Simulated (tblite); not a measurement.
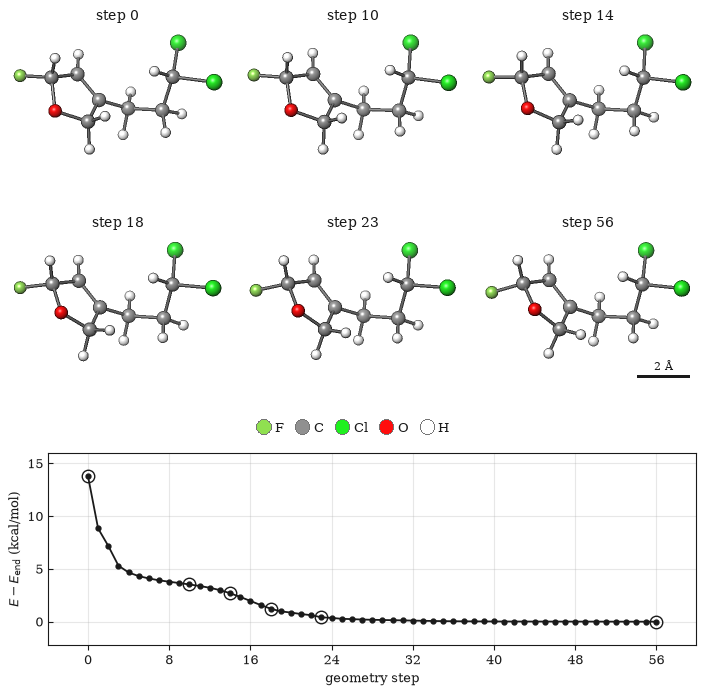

Frames of a relaxation of C₇H₉Cl₂FO, marked on the history of the run. The picture is a ball-and-stick view, seen at a tilt.

These are results of GFN2-xTB geometry optimisation, gas phase in tblite, not measurements. 

Q: Describe the path.

A: After 56 geometry steps the energy has fallen by 13.8 kcal/mol. The largest move after the best rigid fit is that of the O atom, 0.62 Å. Largest moves by element: O 0.62 Å, H 0.52 Å, F 0.39 Å, Cl 0.14 Å, C 0.09 Å. Near-neighbour distances that change, for instance: C–C 1.488 → 1.534 Å, C–H 1.128 → 1.092 Å, C–O 1.392 → 1.424 Å, C–C 1.461 → 1.490 Å. Among the angles between lasting bonds that change: F–C–H 114.4° → 104.6°, Cl–C–H 114.2° → 107.0°, C–C–H 114.3° → 108.8°. Groups turn about C–O by about 45°, C–O by about 40°, C–C by about 25°. From step 0 to 10: an H atom moves most (0.12 Å), energy −10.3 kcal/mol. From step 10 to 14: the O atom moves most (0.14 Å), energy −0.83 kcal/mol. From step 14 to 18: the O atom moves most (0.22 Å), energy −1.47 kcal/mol. From step 18 to 23: O and H atoms move most (0.12 Å), energy −0.82 kcal/mol. From step 23 to 56: an H atom moves most (0.11 Å), energy −0.41 kcal/mol.

The GFN2-xTB geometry optimisation behind this (20 atoms in its input) took 1 s of wall time on one thread of Arm Neoverse N1, with a peak memory of 0.18 GiB. The host was shared with other jobs, which can slow a run.
